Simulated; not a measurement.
**CH₂BCl₂F: single-point calculation**

- system: CH₂BCl₂F
- method: r2SCAN0/6-31G*, RKS

A bond length was changed on purpose from its optimised value.

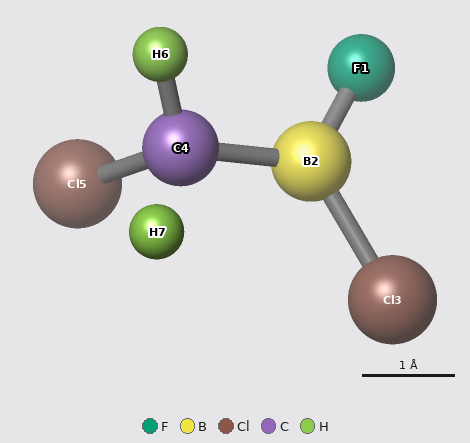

The structure (ball-and-stick view, seen at a tilt; atoms are numbered from 1 in the order of the input). Sticks are drawn by distance; a stretched bond gets none, so the picture shows separate pieces.

Results in brief:

| quantity | value |
| --- | --- |
| outcome | converged |
| total energy | −1084.261080 hartree |
| basis functions | 82 |
| SCF solution under orbital rotations | stable |
| HOMO | −8.83 eV |
| LUMO | −1.04 eV |
| hardware | 1 thread of Arm Neoverse V2, 128 GiB of memory available, shared host |
| wall time | 19 s |
| peak memory | 0.34 GiB |

The input:
```yaml
basis:
  gaussian:
    orbitals: 6-31G_st_-spherical.json
crystal:
  periodic: [false, false, false]
  atoms:
    - {symbol: F, position_ang: [1.766298, -0.741349, 1.091332]}
    - {symbol: B, position_ang: [0.671798, -0.720049, 0.362732]}
    - {symbol: Cl, position_ang: [0.068398, -2.236849, -0.260868]}
    - {symbol: C, position_ang: [-0.039802, 0.642951, 0.051432]}
    - {symbol: Cl, position_ang: [0.801598, 1.230651, -1.420768]}
    - {symbol: H, position_ang: [0.107298, 1.391151, 0.829532]}
    - {symbol: H, position_ang: [-1.413000, 0.526600, -0.263300]}
output:
  orbitals: {seedname: orbitals}
hamiltonian:
  xc: {name: r2SCAN0}
accuracy: high
```

Launched with:
```bash
dft run input.yaml --threads 1 --pin off --max-ram 3480MiB --events-out events.jsonl --progress --plain --runs-dir runs
```

Log:
```
Functional definition: r2SCAN0
  name "r2SCAN0"
  parameter a = 0.25
  parameter k0 = 0.174
  parameter k1 = 0.065
  parameter a1 = 4.9479
  exchange = (1 - a)*r2scan_x(k0 = k0, k1 = k1, a1 = a1) + a*exact_x
  correlation = r2scan_c
1836 factors; integrals over basis functions are off by at most 3.8e-9 eV
mean field evaluation 1: about -29502.5985 eV, gradient 2.8e1 eV
mean field evaluation 2: about -29502.1947 eV, gradient 3.2e1 eV
mean field evaluation 4: about -29504.0730 eV, gradient 8.0e-1 eV
mean field evaluation 8: about -29504.2470 eV, gradient 1.5e-1 eV
mean field evaluation 16: about -29504.2470 eV, gradient 1.9e-5 eV
mean field -29504.24704047 eV, -1084.2610800404 hartree, gradient 1.7e-8 eV, S^2 0.000000; 0 other end points of the search recorded, 0 dependent functions left out
reference -29504.24704089 eV, -1084.2610800557 hartree; 28, 28 occupied and 54, 54 virtual orbitals, 1836 factors
Total energy: -29504.24704089 eV, -1084.2610800557 hartree
```

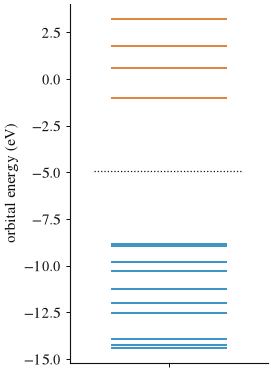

Orbital energies near the frontier; the dotted line parts filled from empty levels, and levels within 0.02 eV of each other stand side by side. Highest filled −8.83 eV, lowest empty −1.04 eV, 7.79 eV apart.
